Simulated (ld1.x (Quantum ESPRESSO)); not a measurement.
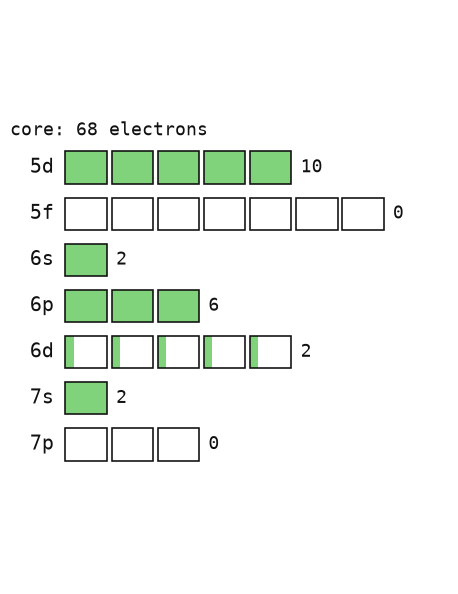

Figure 1. The valence shells of the reference configuration: a box for each of the 2l + 1 orbitals, shaded by the share of the shell that is filled, with the electron count at the right.

Run report: Th, pseudopotential generation (part 1 of 2)

System: thorium (Th, Z = 90), core [Xe] 4f14, reference valence 5d10 5f0 6s2 6p6 6d2 7s2 7p0, valence charge 22.
Method: RRKJ potential, LDA (PZ), scalar-relativistic, made with ld1.x (Quantum ESPRESSO) 7.5.

Input file:
```
 &input
   title='Th', zed=90., rel=1, dft='PZ', iswitch=3,
   config='[Rn] 5f0 6d2 7s2 7p0',
   nld=4, rlderiv=2.90, eminld=-9.0, emaxld=5.0, deld=0.04
 /
 &inputp
   pseudotype=2, tm=.false., rho0=0.005, lloc=1,
   nlcc=.false.,
   file_pseudopw='Th.UPF', file_wfcaegen='ae.wfc', file_wfcncgen='nc.wfc', file_beta='beta', file_chi='chi'
 /
4
6S  1  0   2.00   0.00  2.65  2.65  0.0
5D  3  2  10.00   0.00  0.85  0.85  0.0
5F  4  3   0.00   0.00  2.05  2.05  0.0
6P  2  1   6.00   0.00  1.90  1.90  0.0
 &test
   configts(1)='5d10 5f0 6s2 6p6 6d2 7s2 7p0'
 /
```

Input of the test run:
```
 &input
   title='Th', zed=90., rel=1, dft='PZ', iswitch=2,
   config='[Rn] 5f0 6d2 7s2 7p0'
 /
 &test
   file_pseudo='Th.UPF', nconf=10,
   configts(1)='5d10 5f0 6s2 6p6 6d2 7s2 7p0',
   configts(2)='5d10 5f0 6s2 6p6 6d2 7s1 7p0',
   configts(3)='5d10 5f0 6s2 6p6 6d2 7s0 7p0',
   configts(4)='5d10 5f0 6s2 6p6 6d1 7s0 7p0',
   configts(5)='5d10 5f0 6s2 6p6 6d1 7s2 7p1',
   configts(6)='5d10 5f0 6s2 6p6 6d2 7s1 7p1',
   configts(7)='5d10 5f0 6s2 6p6 6d2 7s0 7p2',
   configts(8)='5d10 5f1 6s2 6p6 6d2 7s0 7p0',
   configts(9)='5d10 5f0 6s2 6p6 6d2 7s2 7p0', lsdts(9)=1,
   configts(10)='5d10 5f0 6s2 6p6 6d2 7s1 7p0', lsdts(10)=1
 /
```

Launched with:
```bash
ld1.x < Th.in > Th.out
```

Output:
```
     Program LD1 v.7.5
     --------------------------- All-electron run ----------------------------

     Th
     scalar relativistic calculation

     atomic number is 90.00
     dft =PZ   lsd =0 sic =0 latt =0  beta=0.20 tr2=1.0E-14
     Exchange-correlation= PZ
                           (   1   1   0   0   0   0   0)
     mesh =1289 r(mesh) =  99.50325 a.u. xmin = -7.00 dx = 0.01250
     1 Ry =  13.60569312 eV, c = 137.03599908

     n l     nl                  e(Ry)          e(Ha)          e(eV)
     1 0     1S 1( 2.00)     -8083.4838     -4041.7419   -109981.4004
     2 0     2S 1( 2.00)     -1499.0404      -749.5202    -20395.4837
     2 1     2P 1( 6.00)     -1254.3374      -627.1687    -17066.1291
     3 0     3S 1( 2.00)      -375.6835      -187.8417     -5111.4342
     3 1     3P 1( 6.00)      -307.4057      -153.7029     -4182.4677
     4 0     4S 1( 2.00)       -94.3935       -47.1968     -1284.2896
     4 1     4P 1( 6.00)       -72.0769       -36.0384      -980.6559
     3 2     3D 1(10.00)      -246.2382      -123.1191     -3350.2412
     5 0     5S 1( 2.00)       -20.8263       -10.4131      -283.3560
     5 1     5P 1( 6.00)       -14.0045        -7.0023      -190.5413
     4 2     4D 1(10.00)       -48.9803       -24.4902      -666.4114
     6 0     6S 1( 2.00)        -3.3929        -1.6965       -46.1630
     5 2     5D 1(10.00)        -6.6857        -3.3429       -90.9639
     4 3     4F 1(14.00)       -24.2343       -12.1171      -329.7244
     6 1     6P 1( 6.00)        -1.7254        -0.8627       -23.4759
     5 3     5F 1( 0.00)        -0.2931        -0.1465        -3.9874
     6 2     6D 1( 2.00)        -0.2360        -0.1180        -3.2114
     7 0     7S 1( 2.00)        -0.3361        -0.1681        -4.5732
     7 1     7P 1( 0.00)        -0.0983        -0.0491        -1.3369

     final scf error:  5.3E-15 reached in  32 iterations

     Etot =  -52868.530616 Ry,  -26434.265308 Ha, -719313.003428 eV

     Ekin =   61681.628240 Ry,   30840.814120 Ha,  839221.305160 eV
     Encl = -133416.667677 Ry,  -66708.333839 Ha,-1815226.237906 eV
     Eh   =   19746.917358 Ry,    9873.458679 Ha,  268670.497694 eV
     Exc  =    -880.408537 Ry,    -440.204268 Ha,  -11978.568376 eV

     normalization and overlap integrals

     s(1S/1S) =  1.000000  <r> =   0.0141  <r2> =    0.0003  r(max) =   0.0084
     s(2S/2S) =  1.000000  <r> =   0.0592  <r2> =    0.0042  r(max) =   0.0498
     s(2P/2P) =  1.000000  <r> =   0.0549  <r2> =    0.0037  r(max) =   0.0423
     s(3S/3S) =  1.000000  <r> =   0.1528  <r2> =    0.0267  r(max) =   0.1405
     s(3P/3P) =  1.000000  <r> =   0.1566  <r2> =    0.0285  r(max) =   0.1441
     s(4S/4S) =  1.000000  <r> =   0.3318  <r2> =    0.1242  r(max) =   0.3167
     s(4P/4P) =  1.000000  <r> =   0.3567  <r2> =    0.1445  r(max) =   0.3371
     s(3D/3D) =  1.000000  <r> =   0.1422  <r2> =    0.0236  r(max) =   0.1165
     s(5S/5S) =  1.000000  <r> =   0.6968  <r2> =    0.5425  r(max) =   0.6621
     s(5P/5P) =  1.000000  <r> =   0.7848  <r2> =    0.6911  r(max) =   0.7318
     s(4D/4D) =  1.000000  <r> =   0.3709  <r2> =    0.1583  r(max) =   0.3371
     s(6S/6S) =  1.000000  <r> =   1.5311  <r2> =    2.6170  r(max) =   1.4017
     s(5D/5D) =  1.000000  <r> =   0.9291  <r2> =    0.9804  r(max) =   0.8396
     s(4F/4F) =  1.000000  <r> =   0.3703  <r2> =    0.1610  r(max) =   0.2975
     s(6P/6P) =  1.000000  <r> =   1.8761  <r2> =    3.9585  r(max) =   1.6698
     s(5F/5F) =  1.000000  <r> =   1.5980  <r2> =    3.2040  r(max) =   1.1476
     s(6D/6D) =  1.000000  <r> =   3.1448  <r2> =   11.6752  r(max) =   2.4295
     s(7S/7S) =  1.000000  <r> =   4.0393  <r2> =   18.3962  r(max) =   3.4910
     s(7P/7P) =  1.000000  <r> =   5.8437  <r2> =   38.9934  r(max) =   4.8924

     ------------------------ End of All-electron run ------------------------

     --------------------- Generating NC pseudopotential ---------------------

      Generating local pot.: lloc=1, matching radius rcloc =   1.9000

      Wfc   6S  rcut= 2.652  Estimated cut-off energy=        8.14 Ry
      Using 4 Bessel functions for this wfc, rho(0) = 0.005
      This function has    0 nodes for 0 < r <    2.652

      Wfc   5D  rcut= 0.840  Estimated cut-off energy=      325.82 Ry
      This function has    0 nodes for 0 < r <    0.840

      Wfc   5F  rcut= 2.065  Estimated cut-off energy=       69.65 Ry
      This function has    0 nodes for 0 < r <    2.065

     ------------------- End of pseudopotential generation -------------------

     --------------------------- All-electron run ----------------------------

     Th
     scalar relativistic calculation

     atomic number is 90.00
     dft =PZ   lsd =0 sic =0 latt =0  beta=0.20 tr2=1.0E-14
     Exchange-correlation= PZ
                           (   1   1   0   0   0   0   0)
     mesh =1289 r(mesh) =  99.50325 a.u. xmin = -7.00 dx = 0.01250
     1 Ry =  13.60569312 eV, c = 137.03599908

     n l     nl                  e(Ry)          e(Ha)          e(eV)
     1 0     1S 1( 2.00)     -8083.4838     -4041.7419   -109981.4004
     2 0     2S 1( 2.00)     -1499.0404      -749.5202    -20395.4837
     2 1     2P 1( 6.00)     -1254.3374      -627.1687    -17066.1291
     3 0     3S 1( 2.00)      -375.6835      -187.8417     -5111.4342
     3 1     3P 1( 6.00)      -307.4057      -153.7029     -4182.4677
     4 0     4S 1( 2.00)       -94.3935       -47.1968     -1284.2896
     4 1     4P 1( 6.00)       -72.0769       -36.0384      -980.6559
     3 2     3D 1(10.00)      -246.2382      -123.1191     -3350.2412
     5 0     5S 1( 2.00)       -20.8263       -10.4131      -283.3560
     5 1     5P 1( 6.00)       -14.0045        -7.0023      -190.5413
     4 2     4D 1(10.00)       -48.9803       -24.4902      -666.4114
     6 0     6S 1( 2.00)        -3.3929        -1.6965       -46.1630
     5 2     5D 1(10.00)        -6.6857        -3.3429       -90.9639
     4 3     4F 1(14.00)       -24.2343       -12.1171      -329.7244
     6 1     6P 1( 6.00)        -1.7254        -0.8627       -23.4759
     5 3     5F 1( 0.00)        -0.2931        -0.1465        -3.9874
     6 2     6D 1( 2.00)        -0.2360        -0.1180        -3.2114
     7 0     7S 1( 2.00)        -0.3361        -0.1681        -4.5732
     7 1     7P 1( 0.00)        -0.0983        -0.0491        -1.3369

     final scf error:  5.3E-15 reached in  32 iterations

     Etot =  -52868.530616 Ry,  -26434.265308 Ha, -719313.003428 eV

     Ekin =   61681.628240 Ry,   30840.814120 Ha,  839221.305160 eV
     Encl = -133416.667677 Ry,  -66708.333839 Ha,-1815226.237906 eV
     Eh   =   19746.917358 Ry,    9873.458679 Ha,  268670.497694 eV
     Exc  =    -880.408537 Ry,    -440.204268 Ha,  -11978.568376 eV

     normalization and overlap integrals

     s(1S/1S) =  1.000000  <r> =   0.0141  <r2> =    0.0003  r(max) =   0.0084
     s(2S/2S) =  1.000000  <r> =   0.0592  <r2> =    0.0042  r(max) =   0.0498
     s(2P/2P) =  1.000000  <r> =   0.0549  <r2> =    0.0037  r(max) =   0.0423
     s(3S/3S) =  1.000000  <r> =   0.1528  <r2> =    0.0267  r(max) =   0.1405
     s(3P/3P) =  1.000000  <r> =   0.1566  <r2> =    0.0285  r(max) =   0.1441
     s(4S/4S) =  1.000000  <r> =   0.3318  <r2> =    0.1242  r(max) =   0.3167
     s(4P/4P) =  1.000000  <r> =   0.3567  <r2> =    0.1445  r(max) =   0.3371
     s(3D/3D) =  1.000000  <r> =   0.1422  <r2> =    0.0236  r(max) =   0.1165
     s(5S/5S) =  1.000000  <r> =   0.6968  <r2> =    0.5425  r(max) =   0.6621
     s(5P/5P) =  1.000000  <r> =   0.7848  <r2> =    0.6911  r(max) =   0.7318
     s(4D/4D) =  1.000000  <r> =   0.3709  <r2> =    0.1583  r(max) =   0.3371
     s(6S/6S) =  1.000000  <r> =   1.5311  <r2> =    2.6170  r(max) =   1.4017
     s(5D/5D) =  1.000000  <r> =   0.9291  <r2> =    0.9804  r(max) =   0.8396
     s(4F/4F) =  1.000000  <r> =   0.3703  <r2> =    0.1610  r(max) =   0.2975
     s(6P/6P) =  1.000000  <r> =   1.8761  <r2> =    3.9585  r(max) =   1.6698
     s(5F/5F) =  1.000000  <r> =   1.5980  <r2> =    3.2040  r(max) =   1.1476
     s(6D/6D) =  1.000000  <r> =   3.1448  <r2> =   11.6752  r(max) =   2.4295
     s(7S/7S) =  1.000000  <r> =   4.0393  <r2> =   18.3962  r(max) =   3.4910
     s(7P/7P) =  1.000000  <r> =   5.8437  <r2> =   38.9934  r(max) =   4.8924

     ------------------------ End of All-electron run ------------------------

     Computing logarithmic derivative in   2.91235
     Message from routine compute phi:
     negative determinant

      ld=  -0.126612 f2ae -0.153527 faenor  0.491261

       Warning: n=3, l=2 expected 0 nodes, found 1
       Setting wfc to zero for this iteration
       (This warning will only be printed once per wavefunction)

       Warning: n=1, l=0 expected 0 nodes, found 1
       Setting wfc to zero for this iteration
       (This warning will only be printed once per wavefunction)

       Warning: n=3, l=1 expected 1 nodes, found 0
       Setting wfc to zero for this iteration
       (This warning will only be printed once per wavefunction)

     Computing logarithmic derivative in   2.91235
     Computing the partial wave expansion
     R is outside the sphere for l=    0 j= 0.00
       no projector for channel:   1
     R is outside the sphere for l=    2 j= 0.00
     R is outside the sphere for l=    3 j= 0.00

     ---------------------- Testing the pseudopotential ----------------------

     Th
     scalar relativistic calculation

     atomic number is 90.00   valence charge is 22.00
     dft =PZ   lsd =0 sic =0 latt =0  beta=0.20 tr2=1.0E-14
     mesh =1289 r(mesh) =  99.50325 xmin = -7.00 dx = 0.01250

     n l     nl             e AE (Ry)        e PS (Ry)    De AE-PS (Ry)
     3 2     5D   1(10.00)       -6.68573       -6.68572       -0.00000
     4 3     5F   1( 0.00)       -0.29307       -0.29307        0.00000
     1 0     6S   1( 2.00)       -3.39292       -3.39292       -0.00000
     2 1     6P   1( 6.00)       -1.72545       -1.72546        0.00001
     4 2     6D   1( 2.00)       -0.23603       -0.14735       -0.08868  !
     2 0     7S   1( 2.00)       -0.33612       -0.34840        0.01228  !
     3 1     7P   1( 0.00)       -0.09826       -0.09826        0.00000

     eps = 9.6E-15  iter = 20

     Etot =  -52868.530616 Ry,  -26434.265308 Ha, -719313.003428 eV
     Etotps =  -347.169413 Ry,    -173.584706 Ha,   -4723.480494 eV

     Ekin =     144.846199 Ry,      72.423099 Ha,    1970.732932 eV
     Encl =    -554.455449 Ry,    -277.227725 Ha,   -7543.750694 eV
     Ehrt =     270.571564 Ry,     135.285782 Ha,    3681.313671 eV
     Ecxc =     -26.832171 Ry,     -13.416086 Ha,    -365.070285 eV
     Epseu=    -181.299556 Ry,     -90.649778 Ha,   -2466.706119 eV

     ---------------------- End of pseudopotential test ----------------------
```

Output of the test run (extracts):
```
     ---------------------- Testing the pseudopotential ----------------------

     Th
     scalar relativistic calculation

     atomic number is 90.00   valence charge is 22.00
     dft =PZ   lsd =0 sic =0 latt =0  beta=0.20 tr2=1.0E-14
     mesh =1289 r(mesh) =  99.50325 xmin = -7.00 dx = 0.01250

     n l     nl             e AE (Ry)        e PS (Ry)    De AE-PS (Ry)
     3 2     5D   1(10.00)       -6.68573       -6.68572       -0.00000
     4 3     5F   1( 0.00)       -0.29307       -0.29307        0.00000
     1 0     6S   1( 2.00)       -3.39292       -3.39292       -0.00000
     2 1     6P   1( 6.00)       -1.72545       -1.72546        0.00001
     4 2     6D   1( 2.00)       -0.23603       -0.14735       -0.08868  !
     2 0     7S   1( 2.00)       -0.33612       -0.34840        0.01228  !
     3 1     7P   1( 0.00)       -0.09826       -0.09826        0.00000

     eps = 5.5E-15  iter = 21

     Etot =  -52868.530616 Ry,  -26434.265308 Ha, -719313.003428 eV
     Etotps =  -347.169412 Ry,    -173.584706 Ha,   -4723.480484 eV

     Ekin =     144.846200 Ry,      72.423100 Ha,    1970.732942 eV
     Encl =    -554.455447 Ry,    -277.227723 Ha,   -7543.750660 eV
     Ehrt =     270.571562 Ry,     135.285781 Ha,    3681.313646 eV
     Ecxc =     -26.832171 Ry,     -13.416085 Ha,    -365.070282 eV
     Epseu=    -181.299557 Ry,     -90.649778 Ha,   -2466.706130 eV

     ---------------------- End of pseudopotential test ----------------------

     ---------------------- Testing the pseudopotential ----------------------

     Th
     scalar relativistic calculation

     atomic number is 90.00   valence charge is 22.00
     dft =PZ   lsd =0 sic =0 latt =0  beta=0.20 tr2=1.0E-14
     mesh =1289 r(mesh) =  99.50325 xmin = -7.00 dx = 0.01250

     n l     nl             e AE (Ry)        e PS (Ry)    De AE-PS (Ry)
     3 2     5D   1(10.00)       -7.13412       -7.12943       -0.00469
     4 3     5F   1( 0.00)       -0.73691       -0.72655       -0.01035  !
     1 0     6S   1( 2.00)       -3.83927       -3.82888       -0.01039  !
     2 1     6P   1( 6.00)       -2.16959       -2.15716       -0.01243  !
     4 2     6D   1( 2.00)       -0.64933       -0.53315       -0.11618  !
     2 0     7S   1( 1.00)       -0.71419       -0.72185        0.00766  !
     3 1     7P   1( 0.00)       -0.41514       -0.41514        0.00000

     eps = 5.5E-15  iter = 12

     Etot =  -52868.009188 Ry,  -26434.004594 Ha, -719305.909038 eV
     Etotps =  -346.638665 Ry,    -173.319332 Ha,   -4716.259299 eV
     dEtot_ae =       0.521428 Ry
     dEtot_ps =       0.530747 Ry,   Delta E=      -0.009319 Ry

     Ekin =     144.960678 Ry,      72.480339 Ha,    1972.290495 eV
     Encl =    -544.907564 Ry,    -272.453782 Ha,   -7413.845097 eV
     Ehrt =     261.242072 Ry,     130.621036 Ha,    3554.379459 eV
     Ecxc =     -26.491408 Ry,     -13.245704 Ha,    -360.433967 eV
     Epseu=    -181.442442 Ry,     -90.721221 Ha,   -2468.650188 eV

     ---------------------- End of pseudopotential test ----------------------

     ---------------------- Testing the pseudopotential ----------------------

     Th
     scalar relativistic calculation

     atomic number is 90.00   valence charge is 22.00
     dft =PZ   lsd =0 sic =0 latt =0  beta=0.20 tr2=1.0E-14
     mesh =1289 r(mesh) =  99.50325 xmin = -7.00 dx = 0.01250

     n l     nl             e AE (Ry)        e PS (Ry)    De AE-PS (Ry)
     3 2     5D   1(10.00)       -7.64812       -7.65049        0.00237
     4 3     5F   1( 0.00)       -1.24217       -1.23108       -0.01109  !
     1 0     6S   1( 2.00)       -4.34841       -4.33742       -0.01099  !
     2 1     6P   1( 6.00)       -2.67314       -2.65723       -0.01591  !
     4 2     6D   1( 2.00)       -1.11047       -0.97217       -0.13831  !
     2 0     7S   1( 0.00)       -1.12429       -1.13697        0.01268  !
     3 1     7P   1( 0.00)       -0.76441       -0.76441        0.00000

     eps = 3.8E-15  iter = 12

     Etot =  -52867.091889 Ry,  -26433.545945 Ha, -719293.428548 eV
     Etotps =  -345.711926 Ry,    -172.855963 Ha,   -4703.650375 eV
     dEtot_ae =       1.438727 Ry
     dEtot_ps =       1.457486 Ry,   Delta E=      -0.018759 Ry

     Ekin =     144.934725 Ry,      72.467363 Ha,    1971.937392 eV
     Encl =    -533.759479 Ry,    -266.879740 Ha,   -7262.167677 eV
     Ehrt =     250.811840 Ry,     125.405920 Ha,    3412.468931 eV
     Ecxc =     -26.098165 Ry,     -13.049083 Ha,    -355.083629 eV
     Epseu=    -181.600847 Ry,     -90.800423 Ha,   -2470.805391 eV

     ---------------------- End of pseudopotential test ----------------------

     ---------------------- Testing the pseudopotential ----------------------

     Th
     scalar relativistic calculation

     atomic number is 90.00   valence charge is 22.00
     dft =PZ   lsd =0 sic =0 latt =0  beta=0.20 tr2=1.0E-14
     mesh =1289 r(mesh) =  99.50325 xmin = -7.00 dx = 0.01250

     n l     nl             e AE (Ry)        e PS (Ry)    De AE-PS (Ry)
     3 2     5D   1(10.00)       -8.35274       -8.28170       -0.07104  !
     4 3     5F   1( 0.00)       -1.92221       -1.84829       -0.07392  !
     1 0     6S   1( 2.00)       -5.03634       -4.96192       -0.07442  !
     2 1     6P   1( 6.00)       -3.33939       -3.26771       -0.07168  !
     4 2     6D   1( 1.00)       -1.69628       -1.49258       -0.20370  !
     2 0     7S   1( 0.00)       -1.62433       -1.61677       -0.00756  !
     3 1     7P   1( 0.00)       -1.19248       -1.19248        0.00000

     eps = 1.1E-15  iter = 14

     Etot =  -52865.693292 Ry,  -26432.846646 Ha, -719274.399663 eV
     Etotps =  -344.483692 Ry,    -172.241846 Ha,   -4686.939397 eV
     dEtot_ae =       2.837324 Ry
     dEtot_ps =       2.685720 Ry,   Delta E=       0.151604 Ry

     Ekin =     143.694400 Ry,      71.847200 Ha,    1955.061912 eV
     Encl =    -519.961252 Ry,    -259.980626 Ha,   -7074.433236 eV
     Ehrt =     238.660102 Ry,     119.330051 Ha,    3247.136103 eV
     Ecxc =     -25.599640 Ry,     -12.799820 Ha,    -348.300845 eV
     Epseu=    -181.277301 Ry,     -90.638651 Ha,   -2466.403330 eV

     ---------------------- End of pseudopotential test ----------------------

     ---------------------- Testing the pseudopotential ----------------------

     Th
     scalar relativistic calculation

     atomic number is 90.00   valence charge is 22.00
     dft =PZ   lsd =0 sic =0 latt =0  beta=0.20 tr2=1.0E-14
     mesh =1289 r(mesh) =  99.50325 xmin = -7.00 dx = 0.01250

     n l     nl             e AE (Ry)        e PS (Ry)    De AE-PS (Ry)
     3 2     5D   1(10.00)       -6.87453       -7.15684        0.28232  !
     4 3     5F   1( 0.00)       -0.47022       -0.61128        0.14106  !
     1 0     6S   1( 2.00)       -3.57634       -3.86628        0.28994  !
     2 1     6P   1( 6.00)       -1.89800       -2.19465        0.29664  !
     4 2     6D   1( 1.00)       -0.36034       -0.55675        0.19642  !
     2 0     7S   1( 2.00)       -0.42557       -0.74092        0.31535  !
     3 1     7P   1( 1.00)       -0.15652       -0.15652        0.00000

     eps = 2.2E-15  iter = 41

     Etot =  -52868.360694 Ry,  -26434.180347 Ha, -719310.691517 eV
     Etotps =  -346.981659 Ry,    -173.490830 Ha,   -4720.925974 eV
     dEtot_ae =       0.169922 Ry
     dEtot_ps =       0.187753 Ry,   Delta E=      -0.017831 Ry

     Ekin =     143.996008 Ry,      71.998004 Ha,    1959.165496 eV
     Encl =    -544.036514 Ry,    -272.018257 Ha,   -7401.993855 eV
     Ehrt =     260.594425 Ry,     130.297213 Ha,    3545.567778 eV
     Ecxc =     -26.458218 Ry,     -13.229109 Ha,    -359.982399 eV
     Epseu=    -181.077360 Ry,     -90.538680 Ha,   -2463.682993 eV

     ---------------------- End of pseudopotential test ----------------------
```

(Continued in part 2.) Outcome of the run: generated; the pseudo-atom misses its reference levels by up to 1.21 eV (6d, which has no pseudo-wave of its own); ld1.x warns of wrong node counts.

Run time: the run behind this took 4.3 s of wall time on one thread (processor not recorded).
